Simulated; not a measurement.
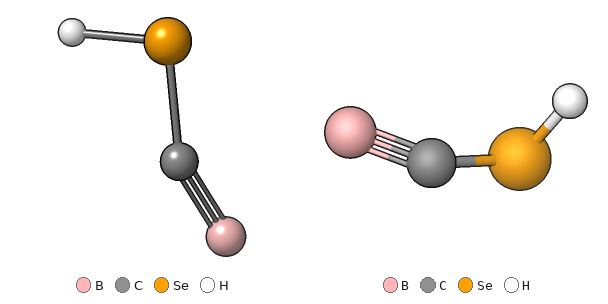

Both panels show the same species.

Describe the molecule.

The molecule is CHBSe. SMILES: `B#C[SeH]`. This geometry has C1 symmetry. Coordination: 1 C bent; 1 Se bent.

More results for the same structure follow; atom numbers are the same in all pictures, views and colours differ. Computed geometry: PBE0-D4/def2-TZVP optimisation. No frequency run is at hand to confirm it as a minimum.

### Dipole moment

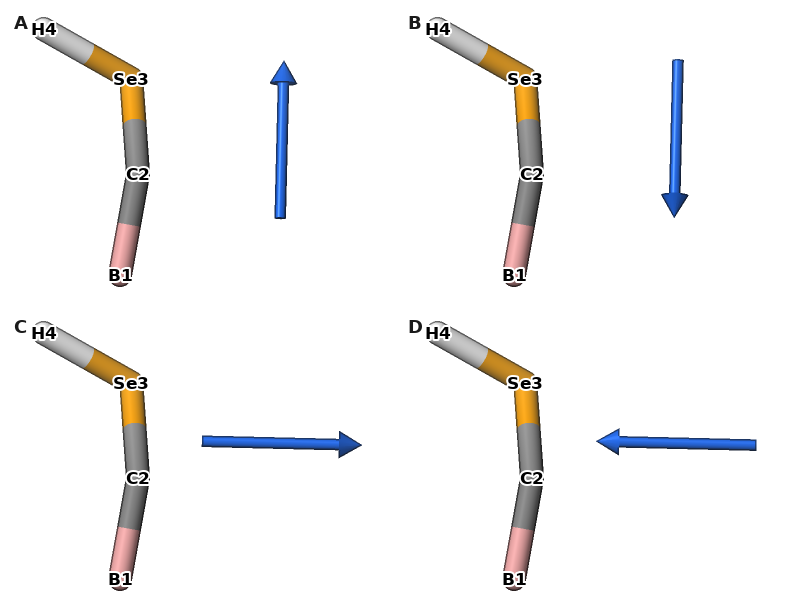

The same molecule four times, each with an arrow. No frequency run is at hand to confirm it as a minimum. Properties computed with RKS PBE0-D4/def2-TZVP.

Question: Which arrow points along the dipole moment, from the negative to the positive end?

Answer: A. The dipole moment is 3.24 D; it points from the side of B1 to the side of H4 (the outermost atoms at the two ends).

### Charges

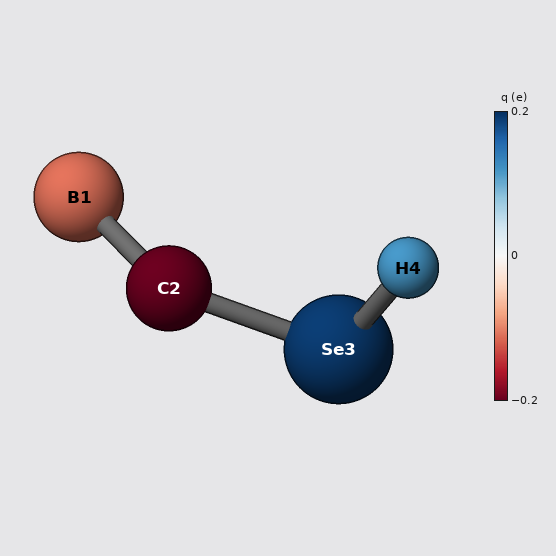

Atoms are coloured by their Mulliken charges. No frequency run is at hand to confirm it as a minimum. Properties computed with RKS PBE0-D4/def2-TZVP.

Question: Which atom carries the highest charge (most positive or least negative)?

Answer: Se3 (0.19 e).

Question: And the lowest?

Answer: C2 (−0.20 e).

Give the Mulliken charges atom by atom.

```csv
atom,value (e)
B1,−0.11
C2,−0.20
Se3,0.19
H4,0.12
```

### Electronic properties

No frequency run is at hand to confirm it as a minimum. Level of theory: RKS PBE0-D4/def2-TZVPP.

Question: Give the HOMO energy (Kohn–Sham orbital) at this level.

Answer: −6.51 eV.

Question: What is the HOMO–LUMO gap?

Answer: 2.27 eV.

Mulliken values depend strongly on the basis set and can even reverse the polarity of a bond.

Wall-clock times with 4 atoms in the input: PBE0-D4/def2-TZVPP, 1.7 s; PBE0-D4/def2-TZVP relaxation, 19 s. They ran on 2 threads of Arm Neoverse V1. Launch command: `dft run in.yaml --threads 2 --pin off --events-out ev --progress --plain --max-ram 4352MiB`. This isn't a like-for-like benchmark. The hosts were shared, and the program was a development build.
